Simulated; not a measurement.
# Ca on Ru(0001): the work function

The potential energy of an electron, averaged over planes parallel to the surface, for a clean slab of Ru(0001) and one with Ca on its upper face (PBE). Zero is each slab's Fermi level.

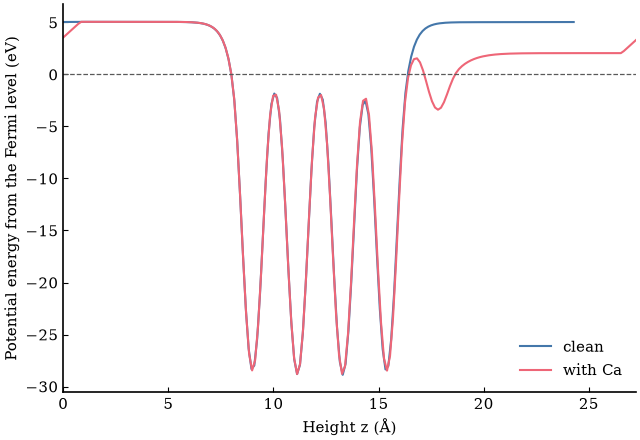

There is one Ca atom to 25.3 Å² of surface. Ca lowers the work function of the covered face from 5.03 to 2.05 eV; the bare lower face of the same slab stays at 5.06 eV. A drop means that the layer carries a dipole with its positive end outwards, of 0.42 e Å for each adsorbate. The slopes at the cell's edges are the counter-step of the dipole correction.

Unless a measurement is named, the values are calculated.

Wall times of the underlying runs (PBE, cutoff 420 eV), all on 4 threads of Intel Xeon Platinum 8259CL at 2.50GHz (Skylake/Cascade Lake), shared host:

| run | formula | atoms | k-mesh | wall time |
| --- | --- | --- | --- | --- |
| relaxation of atoms | Ru | 4 | 13×13×1 | 11 s |
| relaxation of atoms and DOS | CaRu16 | 17 | 7×7×1 | 3.3 min |
